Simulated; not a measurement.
## AgSb2 (built on the sites of a database entry of Sb2Au): vibrational entropy S against temperature, fitted and tested on a withheld row

System: AgSb2 (built on the sites of a database entry of Sb2Au), 2 Sb and 1 Ag in the cell, space group Fm-3m. Cell as run: a = 4.743, b = 4.743, c = 4.743 Å, angles 60.0, 60.0, 60.0°, 3 atoms. From the study “Lattice dynamics of AgSb2 (built on the sites of a database entry of Sb2Au)”.

Method: DFT LDA, scalar-relativistic, plane waves, PAW. Settings shared by all rows: cutoff 420 eV, 10×10×10 k-mesh, 2×2×2 q-mesh, Methfessel-Paxton occupations, smearing width 0.15 eV. The program's warnings: eigensolver not converged. The phonon runs are without spin polarisation, although the cell has an odd electron count. Spin-orbit coupling is left out, which can matter for the heavy elements here. A phonon run warned that its eigensolver left some bands unconverged in a pass. The starting cell was built on a prototype and not taken from a measurement, so the phase need not exist. These are harmonic frequencies at zero temperature: anharmonic shifts, linewidths and thermal expansion are left out.

Harmonic thermodynamic functions per atom, from the density of states. Interpolated from a 2×2×2 q mesh.

The table, with one value held back:

```csv
temperature (K),vibrational entropy S (J/mol-atom/K)
0,0.00
50,11.02
100,24.38
200,40.49
300,50.38
400,57.47
500,63.00
600,67.53
700,?
800,74.68
900,77.61
1000,80.24
```

Q: Fit the rows given and predict the vibrational entropy S at temperature = 700 K.

**Law.** At high temperature the harmonic entropy is S = 3R [ln(T/θ₀) + 1] + b/T², with kθ₀ the geometric mean of ħω, so S − 3R ln T is a straight line in 1/T² (3R = 24.943 J/(mol K), T in K). Only rows from 300 K up are used. In symbols, S − 3R ln T = c0 + c1 (10⁴/T²), with vibrational entropy S in J/mol-atom/K.

**Fit.** Least squares on 7 rows: the means are 0.0399084 for 10⁴/T² and -92.0141 for S − 3R ln T; the sums about the means are Sxx = 0.00797109 and Sxy = 0.0136484. So c1 = Sxy/Sxx = 1.7122 and c0 = -92.0141 − c1 × 0.0399084 = -92.0824.

```csv
temperature (K),10⁴/T²,S − 3R ln T,computed,fit,computed − fit
300,0.11111,-91.8917,50.38,50.380,0.000
400,0.0625,-91.9775,57.47,57.472,-0.002
500,0.04,-92.0135,63.00,63.000,0.000
600,0.027778,-92.0312,67.53,67.526,0.004
800,0.015625,-92.0569,74.68,74.681,-0.001
900,0.012346,-92.0649,77.61,77.614,-0.004
1000,0.01,-92.0629,80.24,80.238,0.002
```

The intercept is 3R (1 − ln θ₀), so θ₀ = exp(1 − c0/3R) = 109 K, or 75.8 cm⁻¹.

**Prediction.** At temperature = 700 K, 10⁴/T² = 0.020408, the fit gives S − 3R ln T = -92.0475, so the law predicts 71.359 J/mol-atom/K. The computed value is 71.36 J/mol-atom/K, within one unit of its last digit of the prediction. The row lies between fitted rows, so this is an interpolation.

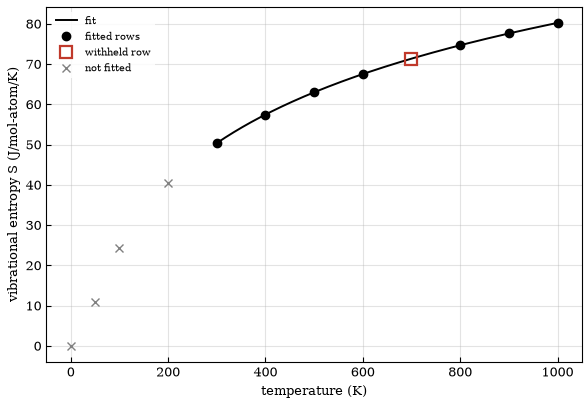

The rows, the fitted law and the withheld row.

The run (DFPT phonons, LDA, AgSb2, 3 atoms, k-mesh 10×10×10, cutoff 420 eV, q-mesh 2×2×2) took 95 s on 4 threads of Arm Neoverse V1, shared host.

[Logs are printed without paths, hosts, clocks, repeated set-up lines and the standing remarks that a program may print on its own settings, such as how far it seeks lower states.]

[Hosts, paths, dates, database ids (printed as entryN), source tags and the programs' standing remarks are cut or masked in the printed files.]
